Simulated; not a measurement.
```yaml
crystal:
  lattice:
    - [5.04450, 0.00000, 0.00000]
    - [0.00000, 5.04450, 0.00000]
    - [0.00000, 0.00000, 24.98400]
  atoms:
    - { symbol: O, position: [0.99947, 0.25000, 0.29858] }
    - { symbol: O, position: [0.99948, 0.75000, 0.29857] }
    - { symbol: O, position: [0.50053, 0.25000, 0.29858] }
    - { symbol: O, position: [0.50052, 0.75000, 0.29857] }
    - { symbol: C, position: [0.99978, 0.00001, 0.33125] }
    - { symbol: C, position: [0.99978, 0.49999, 0.33125] }
    - { symbol: C, position: [0.50022, 0.00001, 0.33125] }
    - { symbol: C, position: [0.50022, 0.49999, 0.33125] }
    - { symbol: C, position: [0.25000, 0.00001, 0.36615] }
    - { symbol: C, position: [0.25000, 0.49999, 0.36615] }
    - { symbol: C, position: [0.75000, 0.00000, 0.36655] }
    - { symbol: C, position: [0.75000, 0.50000, 0.36655] }
    - { symbol: C, position: [0.25000, 0.25000, 0.40189] }
    - { symbol: C, position: [0.25000, 0.75000, 0.40188] }
    - { symbol: C, position: [0.75000, 0.25000, 0.40247] }
    - { symbol: C, position: [0.75000, 0.75000, 0.40247] }
    - { symbol: C, position: [0.00276, 0.25000, 0.43797] }
    - { symbol: C, position: [0.00278, 0.75000, 0.43797] }
    - { symbol: C, position: [0.49724, 0.25000, 0.43797] }
    - { symbol: C, position: [0.49722, 0.75000, 0.43797] }
    - { symbol: C, position: [0.00281, 0.99994, 0.47375] }
    - { symbol: C, position: [0.00281, 0.50006, 0.47375] }
    - { symbol: C, position: [0.49719, 0.99994, 0.47375] }
    - { symbol: C, position: [0.49719, 0.50006, 0.47375] }
    - { symbol: C, position: [0.25000, 0.99991, 0.51150] }
    - { symbol: C, position: [0.25000, 0.50009, 0.51150] }
    - { symbol: C, position: [0.75000, 0.99988, 0.50751] }
    - { symbol: C, position: [0.75000, 0.50012, 0.50751] }
    - { symbol: C, position: [0.25000, 0.25000, 0.54891] }
    - { symbol: C, position: [0.25000, 0.75000, 0.54902] }
    - { symbol: C, position: [0.75000, 0.25000, 0.54206] }
    - { symbol: C, position: [0.75000, 0.75000, 0.54218] }
    - { symbol: C, position: [0.98367, 0.25000, 0.58106] }
    - { symbol: C, position: [0.98454, 0.75000, 0.58126] }
    - { symbol: C, position: [0.51633, 0.25000, 0.58106] }
    - { symbol: C, position: [0.51546, 0.75000, 0.58126] }
    - { symbol: C, position: [0.91237, 0.99935, 0.61581] }
    - { symbol: C, position: [0.91237, 0.50065, 0.61581] }
    - { symbol: C, position: [0.58763, 0.99935, 0.61581] }
    - { symbol: C, position: [0.58763, 0.50065, 0.61581] }
    - { symbol: O, position: [0.99795, 0.00049, 0.66661] }
    - { symbol: O, position: [0.99795, 0.49951, 0.66661] }
    - { symbol: O, position: [0.50205, 0.00049, 0.66661] }
    - { symbol: O, position: [0.50205, 0.49951, 0.66661] }
    - { symbol: Sc, position: [0.25000, 0.25000, 0.69709] }
```

Computed without spin polarisation.

All numbers below come from DFT PBE, scalar-relativistic, plane waves, PAW.

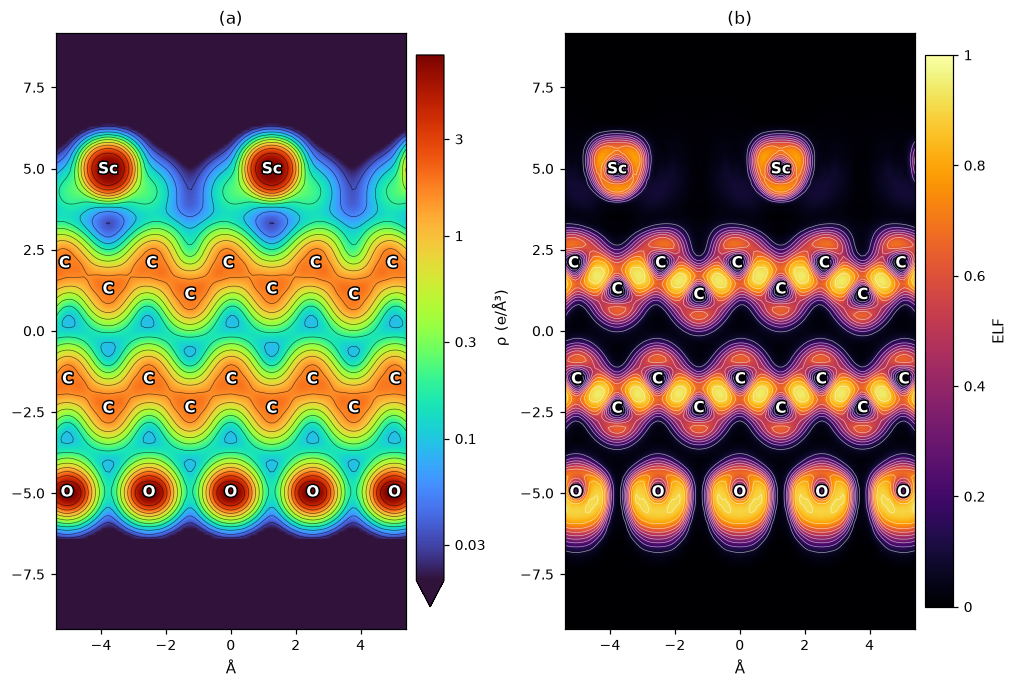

ScC₃₆O₈ (slab). (a) valence pseudo-density; (b) electron localisation function on the (010) plane of the calculation cell, a cut from vacuum to vacuum.

In a PAW calculation such maps are meaningful between the atoms, not at the nuclei.

What does the map show?

Answer. The section cuts through O, C and Sc sites. C–C (1.54 Å): ρ at the midpoint is about 1.6 e/Å³; the ELF peaks at about 0.95 between the atoms. C–C (1.55 Å): ρ at the midpoint is about 1.6 e/Å³; the ELF peaks at about 0.95 between the atoms. The density dies away to nearly zero in the vacuum. The ELF also peaks beside O, away from the bonds: lone-pair regions. The features right at Sc lie inside the PAW spheres, where the map follows smoothed inner orbitals and isn't to be read closely.

Run time: the PBE relaxation behind this (45 atoms in its input) took 5.2 min (wall time) on 8 threads of Arm Neoverse N1, with a peak memory of 3.8 GiB. Command: `dft run input.yaml --threads 8 --pin off --max-ram 23552MiB --backend cpu --events-out ev --progress --plain --runs-dir out`. The host was shared, and the program was a development build.
